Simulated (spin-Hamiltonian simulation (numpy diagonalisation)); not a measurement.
# A muon bound to an electron: polarisation and precession

Computed from the exact levels of a muon and an electron spin that couple to one another. The muon's hyperfine coupling is 2460 MHz, the same in all directions. In the right-hand plot larger points have a larger amplitude, and those under 0.02 are left out.

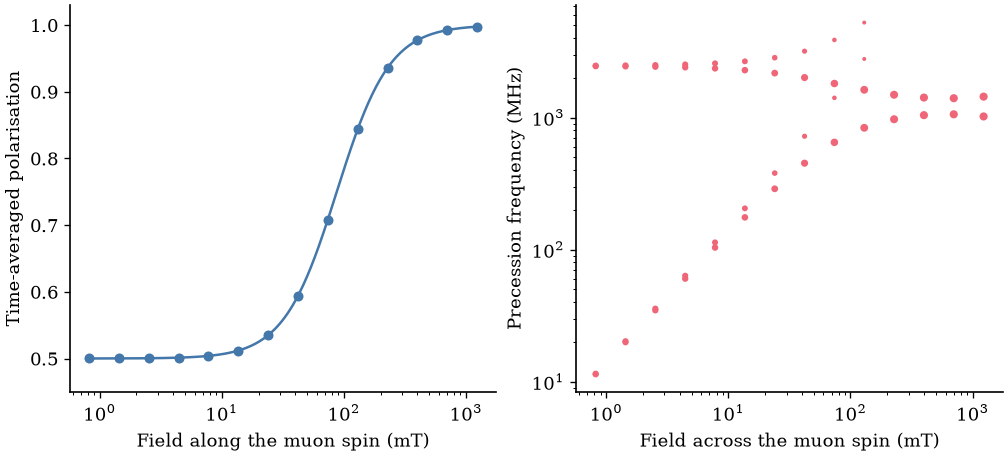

At low field half of the polarisation is lost to oscillations between muon and electron. A field along the spin restores it: P = 1/2 + x²/(2(1 + x²)) with x = B/B₀ (the line). B₀ is the hyperfine coupling over the summed gyromagnetic ratios, 87.4 mT here, and there P is 0.75. At 1230 mT across the spin two frequencies remain, 1019.7 and 1440.3 MHz; their sum is the hyperfine coupling.
